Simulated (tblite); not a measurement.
# GFN2-xTB run of AlSiNH6O (SMILES [OH][AlH][NH][SiH3])

What is the energy change on altering one bond length of AlSiNH6O at GFN2-xTB? Input form: a Python script.

The results are computed with tblite 0.8.0.

33 further runs of the same task are left out: 33 set aside as unsound or not needed.

## 1. Starting point

The species is AlSiNH6O (10 atoms), meant as a singlet with charge 0. SMILES: `[OH][AlH][NH][SiH3]`. The shape comes from GFN2-xTB, which is rough for such elements, and wasn't checked as a minimum. This is one conformer, not always the lowest.

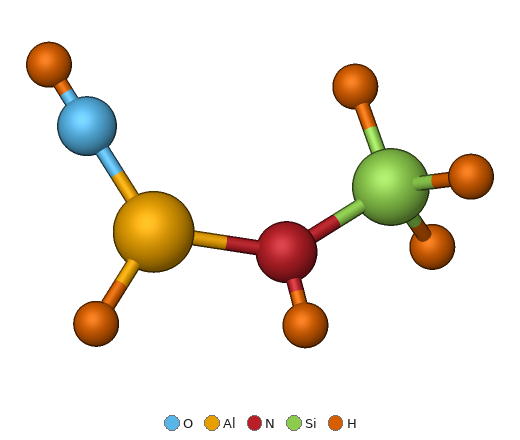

The structure, seen from a chosen angle (oxygen blue, aluminium amber, nitrogen red, silicon green, hydrogen orange).

## 2. Energy and forces at GFN2-xTB

Input file molecule.xyz:

```xyz
10

O     -1.609820     0.820280    -1.777000
Al    -0.300860     1.254410    -0.892310
N      0.589550     0.274290     0.335280
Si     0.529500    -1.282510     1.108670
H     -2.369400     0.561280    -2.280210
H      0.219620     2.654920    -1.136960
H      1.381270     0.816560     0.668700
H     -0.704200    -1.942050     0.686980
H      0.556330    -1.082330     2.565670
H      1.708000    -2.074840     0.721180
```

Input file run.py:

```python
# GFN2-xTB energy and gradient
import json
import numpy as np
from tblite.interface import Calculator
from tblite.interface import symbols_to_numbers

symbols = list(map(str, np.loadtxt("molecule.xyz", skiprows=2, usecols=0, dtype=str, ndmin=1)))
numbers = np.array(symbols_to_numbers(symbols))
positions = np.loadtxt("molecule.xyz", skiprows=2, usecols=(1, 2, 3), ndmin=2) / 0.5291772

tb = Calculator("GFN2-xTB", numbers, positions, charge=0, uhf=0)
tb.set("accuracy", 0.1)
tb.add("spin-polarization", 1.0)
res = tb.singlepoint()

print(f"Total energy: {res.get('energy') * 627.5095:.8f} kcal/mol")
eps = np.atleast_2d(res.get("orbital-energies")) * 27.211386
occ = np.atleast_2d(res.get("orbital-occupations"))
filled = occ.sum(axis=0) if eps.shape[0] == 1 else occ[0]
homo = np.nonzero(filled > 0.5)[0].max()
print(f"HOMO {eps[0, homo]:.4f} eV")
if homo + 1 < eps.shape[1]:
    print(f"LUMO {eps[0, homo + 1]:.4f} eV, gap {eps[0, homo + 1] - eps[0, homo]:.4f} eV")
mu = res.get("dipole") * 2.541746
print(f"Dipole moment: {np.linalg.norm(mu):.4f} D, components " + " ".join(f"{c:.4f}" for c in mu))
q = res.get("charges")
g = res.get("gradient")
print("atom     charge      dE/dx        dE/dy        dE/dz   (Eh/bohr)")
for i, s in enumerate(symbols):
    print(f"{s:<2}{i + 1:<3} {q[i]:9.4f} {g[i, 0]:12.7f} {g[i, 1]:12.7f} {g[i, 2]:12.7f}")
print(f"gradient norm {np.linalg.norm(g):.6f} Eh/bohr")
out = {k: np.asarray(res.get(k)).tolist() for k in ("energy", "gradient", "charges", "dipole", "orbital-energies", "orbital-occupations")}
out.update(symbols=symbols, positions=(positions * 0.529177210903).tolist())
json.dump(out, open("results.json", "w"))
```

Started as:

```bash
$ python run.py
```

What it wrote:

```text
------------------------------------------------------------
  cycle        total energy    energy error   density error
------------------------------------------------------------
      1     -12.65363732194  -1.2770577E+01   3.7911649E-01
      2     -12.94427011909  -2.9063280E-01   2.5304892E-01
      3     -12.96258690198  -1.8316783E-02   1.0903975E-01
      4     -12.96300257206  -4.1567008E-04   2.4103464E-02
      5     -12.96529731798  -2.2947459E-03   1.2725007E-02
      6     -12.96549447158  -1.9715360E-04   6.2663766E-03
      7     -12.96551349519  -1.9023618E-05   2.6475416E-03
      8     -12.96552344357  -9.9483755E-06   1.4301040E-03
      9     -12.96552415241  -7.0883677E-07   3.4376683E-04
     10     -12.96552430683  -1.5442525E-07   2.8297449E-04
     11     -12.96552486518  -5.5835281E-07   6.3324577E-05
     12     -12.96552488902  -2.3832467E-08   1.3638869E-05
     13     -12.96552488893   8.3563378E-11   8.2284801E-06
     14     -12.96552488906  -1.3052492E-10   2.5582879E-06
     15     -12.96552488911  -4.2801318E-11   6.0881828E-07
------------------------------------------------------------

 total:                                   0.018 sec
Total energy: -8135.99004040 kcal/mol
HOMO -10.0877 eV
LUMO -5.8973 eV, gap 4.1904 eV
Dipole moment: 0.7889 D, components -0.5936 -0.1629 -0.4934
atom     charge      dE/dx        dE/dy        dE/dz   (Eh/bohr)
O 1     -0.4537    0.0003812    0.0002335    0.0000486
Al2      0.3666   -0.0001710    0.0000640   -0.0002580
N 3     -0.4297    0.0000108   -0.0003498    0.0001194
Si4      0.4830   -0.0002143    0.0002301   -0.0001355
H 5      0.3119   -0.0002192   -0.0001023   -0.0000250
H 6     -0.1151   -0.0000697   -0.0001294    0.0001075
H 7      0.1533    0.0000381    0.0001090    0.0000558
H 8     -0.0976    0.0000911    0.0000498    0.0000632
H 9     -0.1102    0.0000577    0.0000078    0.0000253
H 10    -0.1086    0.0000952   -0.0001125   -0.0000014
gradient norm 0.000840 Eh/bohr
```

Run time: 0.33 s. Hardware: 1 thread of AMD EPYC (Zen 3), shared host.

## 3. The distorted shape, same level

Input file geom.xyz:

```xyz
10
start geometry
O     -1.876958     1.114332    -2.145297
Al    -0.567998     1.548462    -1.260607
N      0.589550     0.274290     0.335280
Si     0.529500    -1.282510     1.108670
H     -2.636538     0.855332    -2.648507
H     -0.047518     2.948972    -1.505257
H      1.381270     0.816560     0.668700
H     -0.704200    -1.942050     0.686980
H      0.556330    -1.082330     2.565670
H      1.708000    -2.074840     0.721180
```

Input file run.py:

```python
import json
import numpy as np
from tblite.interface import Calculator
from tblite.interface import symbols_to_numbers

symbols = list(map(str, np.loadtxt("geom.xyz", skiprows=2, usecols=0, dtype=str, ndmin=1)))
numbers = np.array(symbols_to_numbers(symbols))
positions = np.loadtxt("geom.xyz", skiprows=2, usecols=(1, 2, 3), ndmin=2) / 0.529177210903

calc = Calculator("GFN2-xTB", numbers, positions, charge=0, uhf=0)
calc.set("verbosity", 0)
calc.set("accuracy", 0.1)
calc.add("spin-polarization", 1.0)
result = calc.singlepoint()

print(f"Total energy: {result.get('energy') * 627.5095:.8f} kcal/mol")
eps = np.atleast_2d(result.get("orbital-energies")) * 27.211386
occ = np.atleast_2d(result.get("orbital-occupations"))
filled = occ.sum(axis=0) if eps.shape[0] == 1 else occ[0]
homo = np.nonzero(filled > 0.5)[0].max()
print("  MO   occupation   energy/eV")
for i in range(max(0, homo - 4), min(eps.shape[1], homo + 5)):
    print(f"{i + 1:4d} {filled[i]:10.4f} {eps[0, i]:12.4f}")
mu = result.get("dipole") * 2.541746
print(f"Dipole moment: {np.linalg.norm(mu):.4f} D, components " + " ".join(f"{c:.4f}" for c in mu))
q = result.get("charges")
g = result.get("gradient")
print("atom     charge      dE/dx        dE/dy        dE/dz   (Eh/bohr)")
for i, s in enumerate(symbols):
    print(f"{s:<2}{i + 1:<3} {q[i]:9.4f} {g[i, 0]:12.7f} {g[i, 1]:12.7f} {g[i, 2]:12.7f}")
print(f"gradient norm {np.linalg.norm(g):.6f} Eh/bohr")
out = {k: np.asarray(result.get(k)).tolist() for k in ("energy", "gradient", "charges", "dipole", "orbital-energies", "orbital-occupations")}
out.update(symbols=symbols, positions=(positions * 0.529177210903).tolist())
json.dump(out, open("results.json", "w"))
```

Started as:

```bash
$ python run.py
```

What it wrote:

```text
Total energy: -8106.97685740 kcal/mol
  MO   occupation   energy/eV
   8     1.0000     -11.8143
   9     1.0000     -10.9475
  10     1.0000     -10.7832
  11     1.0000     -10.4260
  12     1.0000      -9.2914
  13     0.0000      -7.1275
  14     0.0000      -4.7950
  15     0.0000      -4.0797
  16     0.0000      -3.6545
Dipole moment: 2.6492 D, components -1.3513 1.3157 -1.8605
atom     charge      dE/dx        dE/dy        dE/dz   (Eh/bohr)
O 1     -0.4360   -0.0030191   -0.0006024   -0.0023748
Al2      0.4078   -0.0267105    0.0326898   -0.0384804
N 3     -0.4385    0.0260366   -0.0184009    0.0298876
Si4      0.4589    0.0012648   -0.0147535    0.0091194
H 5      0.3246    0.0007881    0.0005554    0.0004962
H 6     -0.0683   -0.0007792    0.0005072   -0.0008106
H 7      0.1304    0.0022970   -0.0027766    0.0035655
H 8     -0.1248    0.0004000    0.0005670    0.0000342
H 9     -0.1273   -0.0000495    0.0010108   -0.0008207
H 10    -0.1267   -0.0002282    0.0012033   -0.0006164
gradient norm 0.074314 Eh/bohr
```

It took 0.37 s on 1 thread of AMD EPYC (Zen 3), shared host.

## 4. Results

At GFN2-xTB:

| quantity | value |
| --- | --- |
| first shape: total energy | -12.96552 Eh |
| first shape: dipole moment | 0.79 D |
| first shape: HOMO energy | -10.09 eV |
| first shape: LUMO energy | -5.90 eV |
| first shape: HOMO–LUMO gap | 4.19 eV |
| first shape: largest force on an atom | 0.023 eV/Å |
| distorted shape: total energy | -12.91929 Eh |
| distorted shape: dipole moment | 2.65 D |
| distorted shape: HOMO energy | -9.29 eV |
| distorted shape: LUMO energy | -7.13 eV |
| distorted shape: HOMO–LUMO gap | 2.16 eV |
| distorted shape: largest force on an atom | 2.937 eV/Å |
| energy change with the Al2–N3 bond stretched from 1.806 to 2.347 Å | 1.258 eV |

**Reading.** With the Al2–N3 bond stretched from 1.806 to 2.347 Å the energy rises by 1.26 eV (29 kcal/mol). Mulliken charges (distorted shape) run from -0.44 on N3 to +0.46 on Si4.
